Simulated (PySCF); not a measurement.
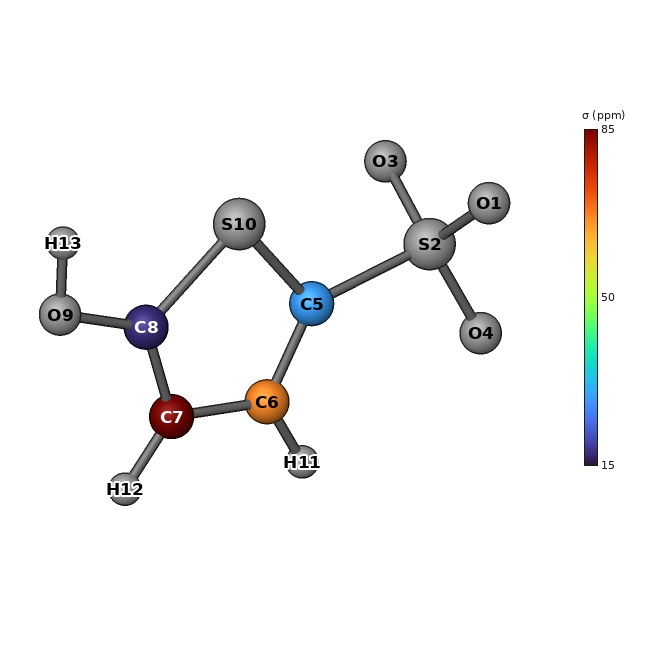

Atoms are coloured by their isotropic NMR shieldings (C only, the others grey). Charge −1, singlet. Geometry: an end point of a reaction path computed with GFN2-xTB. Method: GIAO PBE0/pcSseg-1 NMR shielding, non-relativistic, gas phase (PySCF 2.14.0).

### Which C atom is the most shielded (lowest chemical shift)?

C7 (84.5 ppm).

### Which C atom is the least shielded (highest chemical shift)?

C8 (17.9 ppm).

### How wide is the range of C shifts?

66.6 ppm.

List the isotropic NMR shieldings of the C atoms.

```csv
atom,σ (ppm)
C5,29.7
C6,66.5
C7,84.5
C8,17.9
```

Timing: the PBE0/pcSseg-1 NMR shielding run behind this (13 atoms in its input) took 24 s of wall time on one thread of Arm Neoverse V2, with a peak memory of 0.96 GiB. The host was shared with other jobs.
